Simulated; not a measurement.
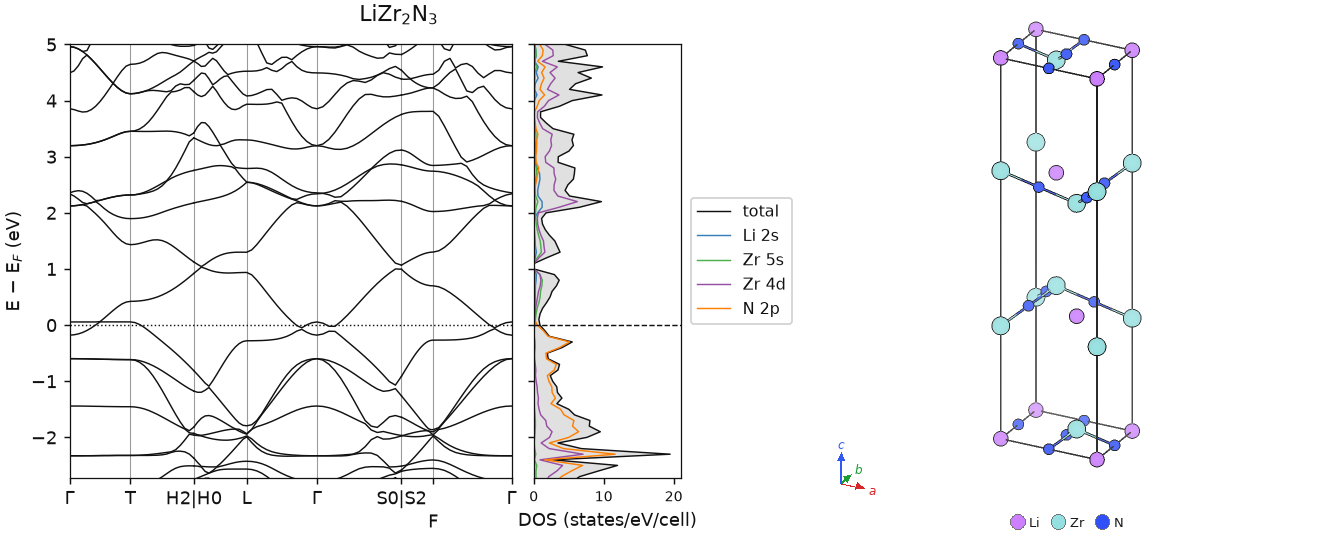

Band structure and density of states, beside the structure. Energies are counted from the Fermi level. The partial curves are projected on Löwdin-orthogonalised atomic shells.

The material is LiZr₂N₃, space group R-3m, 6 atoms in the cell; a = 7.13 Å, b = 7.13 Å, c = 7.13 Å, α = 53.21°, β = 53.21°, γ = 53.21°.

Method: DFT PBE, scalar-relativistic, plane waves, PAW, no spin polarisation, 6×6×6 k mesh, 420 eV cutoff, Gaussian smearing of 0.1 eV.

Metal, semiconductor or insulator?

A metal: bands cross the Fermi level along this path.

Which levels at Γ lie nearest to the Fermi level?

At Γ the nearest levels lie 0.18 eV below and 0.06 eV above the Fermi level.

The structure is an invented one, so it need not be a known or stable phase.

The PBE single point behind this (6 atoms in its input) took 1.8 min (wall time) on one thread of Arm Neoverse V2, with a peak memory of 0.71 GiB. The host was shared, and the program was a development build.
